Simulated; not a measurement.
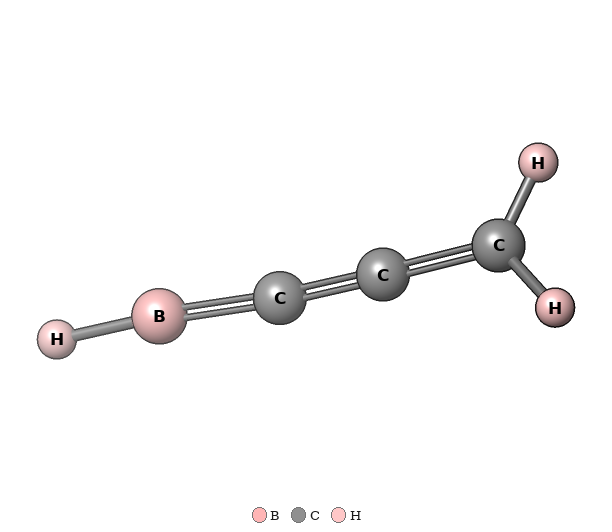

(Drawn from a calculation with the program.)

Orthographic view. Depth is shown by fading: the farther an atom, the more it takes the colour of the background. Geometry: atoms displaced at random (about 0.07 Å) from a stationary point of GFN2-xTB.

### Give the standard InChI.

InChI=1S/C3H3B/c1-2-3-4/h4H,1H2

The CCSD(T)/def2-TZVPP run behind this (7 atoms in its input) took 70 s of wall time on 4 threads (processor not recorded). The program was a development build.
